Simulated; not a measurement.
# Layer-resolved density of states of Ti₂CCl₂ MXene monolayer

The density of states of Ti₂CCl₂ MXene monolayer, projected onto the atoms of each layer (PBE-D3(BJ), 18 × 18 k-points in the plane). Symbols along the top name the layers, the dashed line is the Fermi level. The brightest or darkest 1 % of values share one colour.

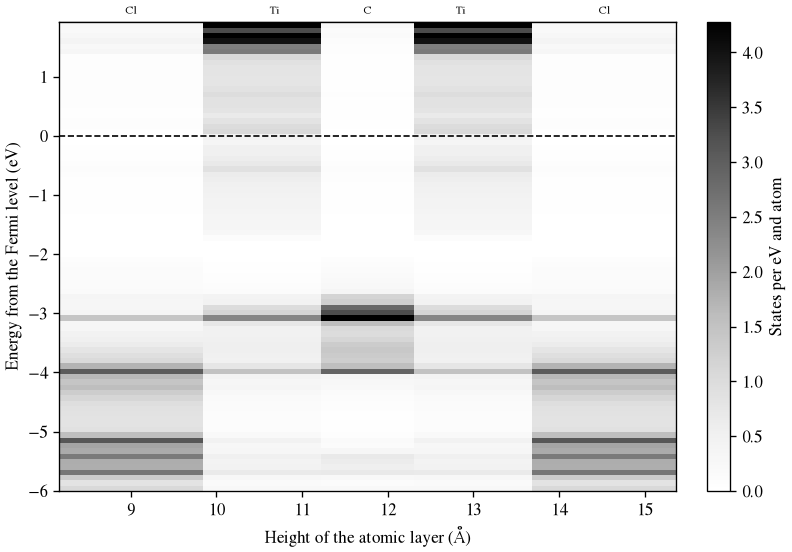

Within 1 eV of the Fermi level the Ti layers at 10.7 and 12.8 Å have the most states, 0.72 per eV and atom, and the C layer at 11.8 Å the fewest, 0.05. Only some of the empty bands were computed, so the map stops below the last of them and may lack states near its top. The sheet is a model: the run doesn't tell whether it can be made.

Run time: 19 s on 2 threads of Arm Neoverse V2, shared host (SCF, bands and DOS, PBE-D3(BJ), Ti2CCl2, 5 atoms, k-mesh 18×18×1, cutoff 420 eV).
